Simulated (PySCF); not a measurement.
# GeH₃F: a changed input and its effect

System: GeH₃F.
Method of the first run: RKS PBE0-D4/def2-TZVPP, density fitting (PySCF 2.14.0).

The geometry comes from this level: PBE0-D4/def2-TZVP. Text and figures count atoms from 1; the logs count them from 0 in places.

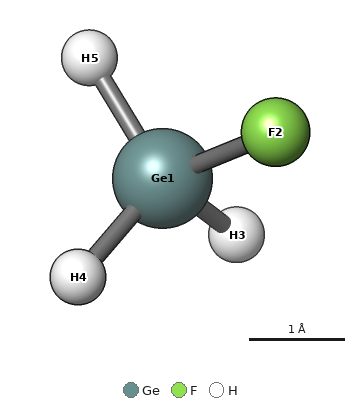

**Figure 1.** The structure (ball-and-stick view, seen at a tilt; atoms are numbered from 1 in the order of the input). Sticks mark near contacts. Bond lengths as drawn: F–Ge 1.74 Å and Ge–H 1.53 Å.

### The input, the first run
```python
import json, numpy as np
from pyscf import gto, scf, dft, mp, cc
EV, BOHR = 27.211386245988, 0.529177210903
mol = gto.M(atom="""
Ge -0.878976 0.312622 -0.734371
F 0.041083 -1.166394 -0.718092
H -1.769289 0.250495 -1.981343
H -1.691420 0.327283 0.565986
H 0.143440 1.453548 -0.800263
""", basis="def2-tzvpp", charge=0, spin=0, max_memory=8670, verbose=0)
def mean_field(mol, dm=None):
    mf = dft.RKS(mol, xc="pbe0").density_fit()
    mf.conv_tol = 1e-9; mf.grids.level = 4
    mf.kernel(dm0=dm)
    if not mf.converged: mf = mf.newton().run(mf.mo_coeff, mf.mo_occ)
    assert mf.converged
    return mf
def d4(mol):
    from pyscf.dispersion.dftd4 import DFTD4Dispersion
    real = gto.M(atom=[(mol.atom_pure_symbol(i), mol.atom_coord(i)) for i in range(5)], unit='B', charge=mol.charge, spin=None, basis='def2-svp', verbose=0)
    r = DFTD4Dispersion(real, xc="pbe0", atm=True).get_dispersion(grad=True); return r["energy"], r["gradient"]
def energy_and_gradient(mol, dm=None):
    mf = mean_field(mol, dm); e, g = d4(mol)
    return mf, (mf.e_tot + e) * EV, (mf.nuc_grad_method().kernel()[:5] + g) * EV / BOHR
out = {}
mf = mean_field(mol); e = d4(mol)[0]
out.update(energy=(mf.e_tot + e) * EV, converged=True, dispersion=e * EV)
out['s2'] = mf.spin_square()[0]; out['nelec'] = mol.nelec
print(f"Total energy {out['energy']:.6f} eV, <S^2> {out['s2']:.4f}")
json.dump(out, open("out.json", "w"), default=float)
```

Command:
```bash
OMP_NUM_THREADS=4 python run.py
```

Hardware: 4 threads of Intel Xeon @ 2.50GHz, 180 GiB of memory available, shared host.

### Output (the first run)
```
Total energy -59276.092470 eV, <S^2> 0.0000
```

The input of the second run differs as follows (lines with − go, lines with + come):
```diff
-    mf = dft.RKS(mol, xc="pbe0").density_fit()
+    mf = dft.RKS(mol, xc="pbe").density_fit()
-    r = DFTD4Dispersion(real, xc="pbe0", atm=True).get_dispersion(grad=True); return r["energy"], r["gradient"]
+    r = DFTD4Dispersion(real, xc="pbe", atm=True).get_dispersion(grad=True); return r["energy"], r["gradient"]
```

How does the second run compare with the first run?

The total energies belong to different models, so their difference says nothing on which is more stable or more accurate. The functional changes from PBE0 to PBE.

### Output (the second run)
```
Total energy -59274.544958 eV, <S^2> 0.0000
```

### The two runs side by side

```csv
quantity,the first run,the second run
outcome,converged,converged
total energy (hartree),−2178.356219,−2178.299349
basis functions,121,121
wall time (shared host),9.2 s,10 s
```
